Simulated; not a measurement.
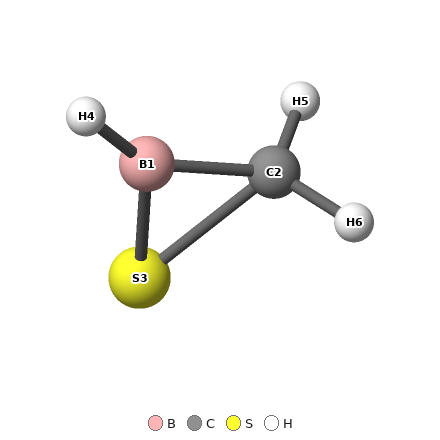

The system is CH₃BS (SMILES B1CS1) with the probe F-; the picture shows it without the atoms that are moved over the map. 
- The probe is moved over the molecule's main plane.
- The first coordinate is: x of the probe's F atom; the second: y of the probe's F atom.
- Nothing is relaxed (molecule and probe rigid).
- The scan uses a 17 × 21 grid. At 48 points there is no value (left out of the scan, as a rule where atoms come close).
- Points are written as (first, second).
- Energies: kJ/mol, counted from the lowest grid point.
- Energies and slopes of some neighbouring points disagree (a jump in structure or state, or too coarse a mesh).
- Method: RHF/def2-SVPD.

Range: x of the probe's F atom from −4.0 to 4.0 Å; y of the probe's F atom from −5.0 to 5.0 Å.

What will the energy surface look like?

Answer. The lowest grid point is at (−3.0 Å, 2.5 Å) [nearest 2 H at 2.54 Å]. The highest grid point, (−1.5 Å, 1.5 Å) [nearest 2 H at 1.07 Å], lies 1626 kJ/mol above the lowest.

```
y of the probe's F atom ↓, x of the probe's F atom →  −4.0  −3.0  −2.0  −1.0   0.0  1.0  2.0  3.0  4.0
                                                 4.5    27    24    22    23    29   36   41   44   46
                                                 3.5    21    12     7    13    23   32   38   43   46
                                                 2.5    13     0    52   237   153   79   48   42   45
                                                 1.5     8     7   550     –  1369  865  351   70   43
                                                 0.5     9    19   669     –     –    –    –  145   40
                                                −0.5    13    17   398     –     –    –    –   70   36
                                                −1.5    17    12   235     –     –  786  154   28   38
                                                −2.5    20    11    86     –   542   96   36   35   42
                                                −3.5    25    16     8    25    33   26   33   40   44
                                                −4.5    30    25    19    17    22   30   37   41   44
```

The table holds every second grid line.

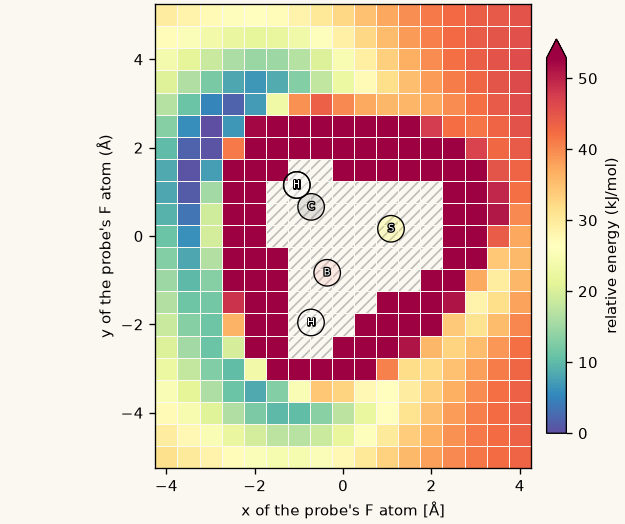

In the figure: one coloured cell a grid point, labelled circles for the molecule's atoms, projected on the plane, one colour for all values above the top of the scale, hatched blanks where no value was computed.

Each point was launched as `dft run input.yaml --threads 1 --pin off --max-ram 2560MiB --backend cpu --events-out ev --progress --plain --runs-dir out`. The whole map (309 points run) took 11 min on 1 thread of Arm Neoverse V2, with other jobs on the host.
